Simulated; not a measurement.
# Ge$_{2}$Si: single-point calculation

The run: single-point calculation of Ge$_{2}$Si (P-6m2, 6 atoms in the cell). Method and program: DFT, PBE, plane waves, PAW, no spin polarisation.

The structure was made by a generator, so it may or may not be a known phase. Some settings of this run were made unusual or wrong on purpose. Figures and captions count atoms from 1; the log counts them from 0 in places.

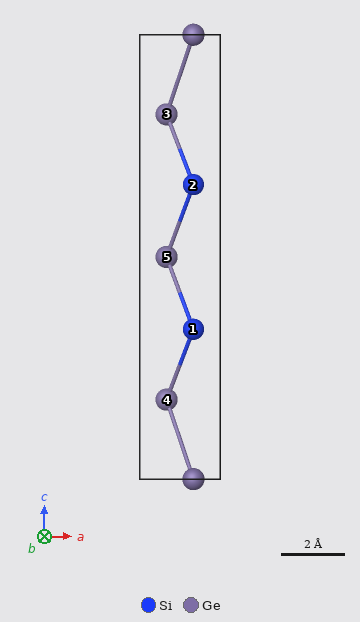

Fig. 1: The structure as given in the input (ball-and-stick view of the cell of the calculation, along the b axis; atoms are numbered from 1 in the order of the input).

Input file:
```yaml
crystal:
  lattice:
    - [2.9623002067, 0.0, 0.0]
    - [-1.4811501034, 2.5654272326, 0.0]
    - [0.0, 0.0, 14.1292255343]
  atoms:
    - { symbol: Si, position: [0.6666666667, 0.3333333333, 0.3372407285] }
    - { symbol: Si, position: [0.6666666667, 0.3333333333, 0.6627592715] }
    - { symbol: Ge, position: [0.3333333333, 0.6666666667, 0.820916065] }
    - { symbol: Ge, position: [0.3333333333, 0.6666666667, 0.179083935] }
    - { symbol: Ge, position: [0.3333333333, 0.6666666667, 0.5] }
    - { symbol: Ge, position: [0.6666666667, 0.3333333333, 0.0] }
basis:
  ecutwfc: 420
kpoints:
  mp_grid: { grid: [12, 12, 4] }
hamiltonian:
  xc: pbe
scf:
  occupations: { method: methfessel_paxton, width: 1.0 }
  max_iter: 50
output:
  forces: true
  eigenvalues: true
  stress: true
```

Hardware: 1 thread of AMD EPYC 7571, 32 GiB of memory available, shared host.

Command:
```bash
dft run input.yaml --threads 1 --pin off --max-ram 2560MiB --backend cpu --events-out ev --progress --plain --runs-dir out
```

Output:
```
band count auto-derived: 44 (N_el = 64.0; filled up to band 32; 39 by the electrons, moments and atoms)
Engine: dft, x86_64-unknown-linux-gnu
Pseudopotentials: kind: paw
Pseudopotential: Si, paw, valence charge 4, recommended cutoff 420 eV (normal), Si.paw
Pseudopotential: Ge, paw, valence charge 14, recommended cutoff 420 eV (normal), Ge.paw
Functional definition: PBE
  parameter kappa = 0.804
  parameter beta = 0.06672455060314922
  exchange = pbe_x(kappa = kappa, mu = beta*pi^2/3)
  correlation = pbe_c(beta = beta)
Crystal: 6 atoms, lattice volume = 107.376 Å³
Basis set: ecut = 420 eV, 2027 PW (Γ), exchange–correlation on 40×40×192 points (8 copies of the dense FFT grid, shifted against one another)
Bands: 44, of which v1, the nominal top of the filled ones, is band 32 counted from 1 (31 counted from 0)
Symmetry: 12 space group operations
Space group: P-6m2 (ITA 187), of the structure as read, at distance tolerance 4.8e-5 Å
k-points: 57 of 576 (time reversal used)
Non-local potential: Si, projectors of the file, l = 0: 2, l = 1: 2, l = 2: 2
Non-local potential: Ge, projectors of the file, l = 0: 2, l = 1: 2, l = 2: 3, l = 3: 1
PAW form: soft (Blöchl's): semilocal exchange-correlation on the pseudo side does not see the compensation charge
PAW one-centre angular grid: Si, 110 points (default); XC on 64 Gauss nodes
PAW one-centre angular grid: Ge, 590 points (default); XC on 64 Gauss nodes
Initial density: superposition of atomic densities (neutral atoms: chi_scale 0, normalization atom), corrected by the library's trained network
Initial wavefunctions: pseudopotential atomic-orbital guess
Functional: x = pbe(κ = 0.804, μ = 0.2195149727645171), c = pbe(β = 0.06672455060314922)
SCF iter   1: F=—  HF=-18448.857836 eV  |F-HF|=—  |Δ(HF+E_count)|=         —  Δρ=2.68e-3  dr2=1.67e-1  ethr=1.77e-3  ⟨swp⟩=6.0  Hψ=9454  notcnv=0
preconditioner: auto → Kerker (q_TF=auto, 2.503 Å⁻¹)  [metal: Δε(μ)=0.102 eV  Ē_g=21.341 eV  σ=1.000 eV  W_gap=0.09  n_scr=28 (ndim 8)  ℏωp=28.7 eV  f_vac=0.000  D(μ)=2.69/eV (n_scr^D=8)]
SCF iter   2: F=—  HF=-18448.853141 eV  |F-HF|=—  |Δ(HF+E_count)|=   4.70e-3  S|Δr|=    0.00e0  Δρ=1.66e-3  dr2=7.06e-2  ethr=2.61e-4  ⟨swp⟩=1.0  Hψ=2964  notcnv=0
SCF iter   3: F=—  HF=-18448.850760 eV  |F-HF|=—  |Δ(HF+E_count)|=   2.38e-3  S|Δr|=    0.00e0  Δρ=5.93e-4  dr2=3.51e-4  ethr=1.10e-4  ⟨swp⟩=1.0  Hψ=2439  notcnv=0
SCF iter   4: F=—  HF=-18448.850461 eV  |F-HF|=—  |Δ(HF+E_count)|=   2.99e-4  S|Δr|=    0.00e0  Δρ=2.37e-4  dr2=6.63e-5  ethr=5.49e-7  ⟨swp⟩=2.0  Hψ=4244  notcnv=0
SCF iter   5: F=—  HF=-18448.850564 eV  |F-HF|=—  |Δ(HF+E_count)|=   1.03e-4  S|Δr|=    0.00e0  Δρ=6.79e-5  dr2=4.56e-5  ethr=1.04e-7  ⟨swp⟩=2.3  Hψ=3180  notcnv=0
SCF iter   6: F=—  HF=-18448.850562 eV  |F-HF|=—  |Δ(HF+E_count)|=   1.82e-6  S|Δr|=    0.00e0  Δρ=2.51e-5  dr2=9.21e-7  ethr=7.13e-8  ⟨swp⟩=1.0  Hψ=2439  notcnv=0
SCF iter   7: F=—  HF=-18448.850562 eV  |F-HF|=—  |Δ(HF+E_count)|=   3.45e-7  S|Δr|=    0.00e0  Δρ=1.55e-5  dr2=1.14e-6  ethr=1.56e-10  ⟨swp⟩=6.5  Hψ=11020  notcnv=0
SCF iter   8: F=-18448.850562 eV  HF=-18448.850562 eV  |F-HF|=2.83e-8  |Δ(HF+E_count)|=   1.89e-7  S|Δr|=    0.00e0  Δρ=3.33e-6  dr2=3.56e-8  ethr=1.56e-10  ⟨swp⟩=3.0  Hψ=8805  notcnv=0
SCF 1 converged in 8 iterations: F = -18448.850562 eV  dr2 = 3.56e-8
  greatest PAW one-centre occupation: 0.998 electrons in one spin orbital (limit 2), on the Ge atom at site 5 (counted from 0), in its partial waves of l = 2
```

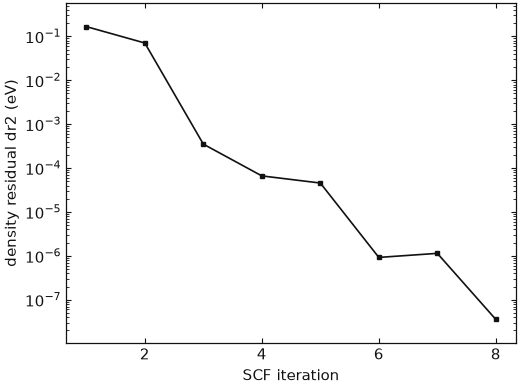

Fig. 2: Convergence of the self-consistent field: density residual dr2 against the SCF iteration. The residual falls almost steadily, with no more than small rises.

```
SCF converged after 8 iterations
Stability not checked: this state was not tested for a lower state beside it, because cold or Methfessel-Paxton smearing, or corrected tetrahedra, fill the levels in a way that the test cannot read (fill_not_monotonic; see scf.lower_state_search)
Free energy (F): -18448.850562 eV
Harris-Foulkes:  -18448.850562 eV  (|F-HF|=2.83e-8)
Internal energy: -18448.890137 eV  (E = F + TS)
E sigma→0 (E₀):  -18448.860456 eV
Entropy (-TS):   0.039576 eV (6.596 meV/atom)
Fermi energy:    10.612140 eV
--- Per-component energies (eV) ---
  E_band       = -438.151529
  E_kinetic    = 518.501022
  E_local      = -10403.131237  (includes V_loc(G=0)·N_el)
  E_nonlocal   = 1711.793954
  E_hartree    = 4657.285651
  E_xc         = -413.097651
  E_vxc        = -351.892525  (∫ρ·V_xc dr)
  E_paw        = -9088.684957  (= ΣΔE_a)
  E_vpaw       = -1228.009025  (= ΣTr[D̂ρ^β])
  E_aug_tail   = 0.001408  (compensation charges beyond the density's cutoff)
  E_ewald      = -5431.558327
  E_smearing   = 0.039576  (= −TS)
  E_closure    = -0.000000  (closes the sum)
  Σ components = -18448.850562   (vs F -18448.850562, Δ=0.00e0)
--- Forces (eV/Å), atoms counted from 1 ---
  atom   1  Si     0.00000000     0.00000000     0.04367823
  atom   2  Si     0.00000000     0.00000000    -0.04367823
  atom   3  Ge    -0.00000000    -0.00000000     0.03131720
  atom   4  Ge    -0.00000000    -0.00000000    -0.03131720
  atom   5  Ge    -0.00000000     0.00000000     0.00000000
  atom   6  Ge     0.00000000     0.00000000     0.00000000
  max |Σ_I F_I| component: 7.40e-17 eV/Å
--- Stress (GPa, compression-positive) ---
       -0.496796      -0.000000       0.000000
       -0.000000      -0.496796       0.000000
        0.000000       0.000000       0.918975
  P = ⅓ Tr σ = -0.0249 GPa (-0.249 kbar)
--- Band table (eV; the first three rows and the last of 57) ---
  k-point 0: bands = ["-14.1697", "-14.1550", "-14.1550", "-14.1532", "-14.1495", "-14.1495", "-14.1321", "-14.1321", "-14.1285", "-14.1282", "-14.1274", "-14.1274", "-14.1006", "-14.1006", "-14.0885", "-14.0885", "-14.0615", "-14.0615", "-14.0567", "-14.0567", "-2.7213", "-2.0445", "-1.9192", "-0.0586", "0.6384", "3.3569", "4.9650", "9.2107", "9.4734", "15.2160", "15.8565", "16.9653", "16.9653", "17.3922", "17.3922", "18.1097", "18.1097", "18.7848", "18.7848", "18.8195", "18.8195", "19.1851", "19.1851", "20.6246"]
  k-point 1: bands = ["-14.1697", "-14.1550", "-14.1550", "-14.1532", "-14.1495", "-14.1495", "-14.1321", "-14.1321", "-14.1286", "-14.1282", "-14.1274", "-14.1274", "-14.1006", "-14.1006", "-14.0885", "-14.0885", "-14.0615", "-14.0615", "-14.0567", "-14.0567", "-2.6797", "-2.2950", "-1.5911", "-0.4477", "1.1072", "2.8663", "5.5611", "7.9668", "10.8027", "13.8944", "16.9773", "16.9773", "17.1524", "17.3535", "17.3535", "18.2028", "18.2028", "18.6522", "18.6522", "18.8619", "18.8619", "19.2008", "19.2008", "20.0241"]
  k-point 2: bands = ["-14.1697", "-14.1550", "-14.1550", "-14.1532", "-14.1495", "-14.1495", "-14.1321", "-14.1321", "-14.1286", "-14.1282", "-14.1274", "-14.1274", "-14.1007", "-14.1007", "-14.0885", "-14.0885", "-14.0615", "-14.0615", "-14.0567", "-14.0567", "-2.5979", "-2.4644", "-1.2835", "-0.8211", "1.6445", "2.2865", "6.5161", "6.8539", "12.2468", "12.4043", "16.9911", "16.9911", "17.3163", "17.3163", "18.3127", "18.3633", "18.3633", "18.4824", "18.4824", "18.8735", "18.8735", "19.1144", "19.2139", "19.2139"]
  k-point 56: bands = ["-14.1534", "-14.1452", "-14.1359", "-14.1267", "-14.1243", "-14.1138", "-14.1120", "-14.1115", "-14.1067", "-14.1009", "-14.0980", "-14.0923", "-14.0894", "-14.0858", "-14.0843", "-14.0830", "-14.0778", "-14.0648", "-14.0587", "-14.0535", "3.7878", "4.0489", "4.3738", "4.5808", "4.6415", "5.4046", "6.3693", "6.6698", "6.7962", "6.8395", "7.9987", "8.0853", "8.8656", "8.8710", "8.9683", "9.6164", "10.4100", "10.8203", "12.8519", "13.3702", "13.4015", "13.6028", "16.3906", "16.8024"]
```

What the run reported:

| quantity | value |
| --- | --- |
| outcome | converged |
| space group (tolerance 0.01 Å) | P-6m2 (187) |
| electrons treated | 64 |
| free energy | −18448.8506 eV |
| Fermi energy | 10.612 eV |
| gap on the k-point mesh | none (metallic) |
| pressure | −0.02 GPa |
| largest force (length of the vector) | 0.044 eV/Å |
| wall time | 53 s |
| peak memory | 0.51 GiB |

What went wrong:

This input holds a deliberate fault: a smearing of electronvolts (`scf.occupations`). So wide a smearing fills empty bands and washes out gaps and moments. The run converged all the same; its numbers are those of the faulty input and shouldn't be used.
